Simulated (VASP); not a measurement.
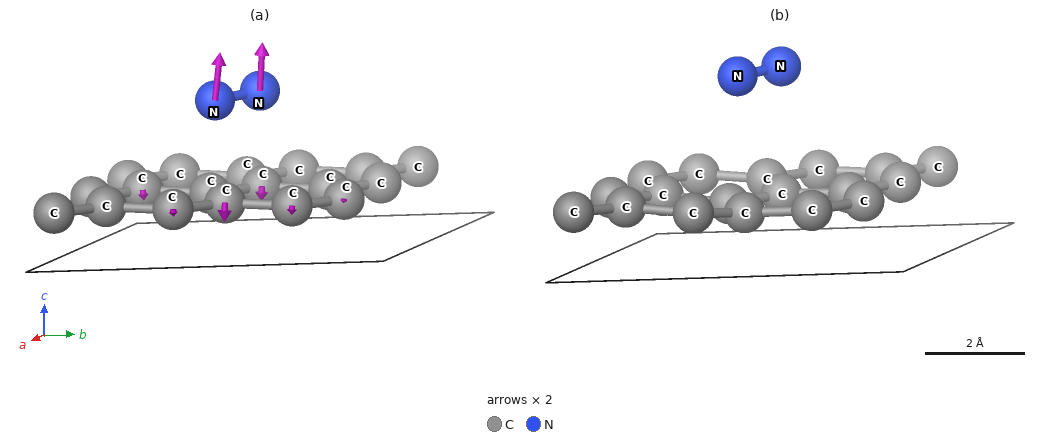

The structure of a slab of composition C9N before (left) and after (right) a relaxation, at one scale. The purple arrows give the displacements, magnified 2 times.

A ball-and-stick model of the cell of the calculation, outlined in the plane, without the vacuum (origin shifted), seen slightly off an axis.

The run lets the atoms move in a fixed cell.

These are results of Kohn-Sham DFT of a periodic cell, PBE, VASP PAW PBE potentials, recommended in VASP, not measurements.

Input
```
SYSTEM = C9N
  PREC = Accurate
  ENCUT = 520
  EDIFF = 1E-7
  ISMEAR = 0
  SIGMA = 0.02
  LREAL = Auto
  LASPH = .TRUE.
  NELM = 80
  ALGO = Fast
  ISIF = 2
  LWAVE = .FALSE.
  LCHARG = .FALSE.
  GGA = PE
  IBRION = 2
  NSW = 80
  EDIFFG = -0.03
```

Launched with:
```bash
cat potpaw_PBE.64/C/POTCAR potpaw_PBE.64/N/POTCAR > POTCAR
mpirun -np 1 vasp_std > vasp.out
```

**Describe what moved and what it gained.**

The run was cut off at its time limit before the relaxation converged, so the last structure is only a point on the way. Over 19 geometry steps the energy falls by 1.912 eV per cell of the calculation. The largest force component goes from 3.4 to 1.6 eV/Å. An N atom moves most relative to the layer's centre: 0.50 Å along the normal (+c). Largest moves by element: N 0.50 Å, C 0.22 Å. The lattice vectors keep their values. Among the contacts that change: N–N 1.154 → 1.101 Å, C–C 1.424 → 1.396 Å, C–C 1.424 → 1.440 Å. At step 1 the optimiser overshot: the energy rose above the start, and later steps came back.

Run time: the PBE relaxation behind this (20 atoms in its input) was stopped at its time limit after 67 min of wall time on one MPI rank of Intel Xeon Platinum 8488C (Sapphire Rapids). The host was shared with other jobs.
